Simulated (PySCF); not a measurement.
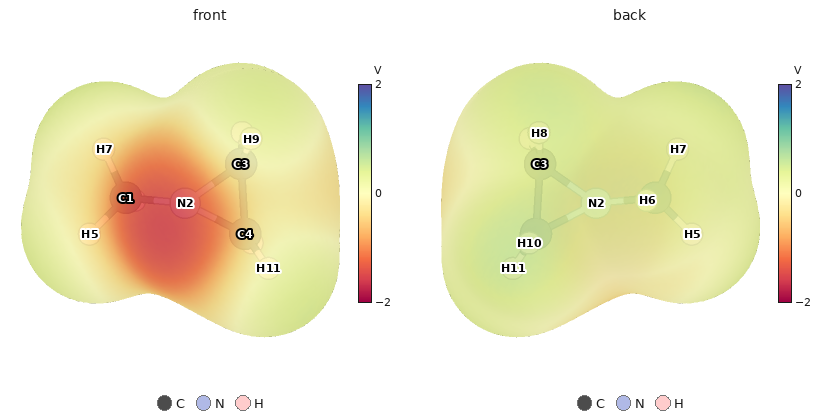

*C$_{3}$H$_{7}$N. The electrostatic potential painted on the density surface at 0.001 e/bohr³, seen from the front and from behind; red is negative and blue positive.*

Geometry: GFN2-xTB, MD frame at 250 fs, 300 K.

Level of theory: PBE0/pcSseg-1, SCF density, gas phase, non-relativistic (PySCF).

```yaml
atoms:
  - { symbol: C, position_ang: [0.8523, -0.9137, 0.6984] }
  - { symbol: N, position_ang: [0.0579, -0.3162, -0.3540] }
  - { symbol: C, position_ang: [-1.2118, 0.2641, -0.1857] }
  - { symbol: C, position_ang: [-1.0923, -0.9680, -0.9773] }
  - { symbol: H, position_ang: [1.8308, -1.2440, 0.2593] }
  - { symbol: H, position_ang: [0.3140, -1.6939, 1.2611] }
  - { symbol: H, position_ang: [1.0865, -0.1799, 1.4807] }
  - { symbol: H, position_ang: [-1.6716, 0.1363, 0.7524] }
  - { symbol: H, position_ang: [-1.1847, 1.2892, -0.4803] }
  - { symbol: H, position_ang: [-1.5522, -1.8159, -0.5138] }
  - { symbol: H, position_ang: [-1.1355, -0.9634, -2.0465] }
```

Question: Where is the surface potential most negative and most positive?

Answer: The most negative region (about −1.5 V, or −35 kcal/mol for a unit charge) lies over N2, the most positive (about +0.6 V, or +14 kcal/mol for a unit charge) over H10. N2 is a likely acceptor of a hydrogen bond.

Question: How polar is the molecule by this calculation?

Answer: Its dipole moment is 1.19 D.

Cost: the PBE0/pcSseg-1 NMR shielding run behind this (11 atoms in its input) took 6.2 s (wall time) on one thread of Arm Neoverse V2, with a peak memory of 0.49 GiB. The host was shared, so the time is rough.
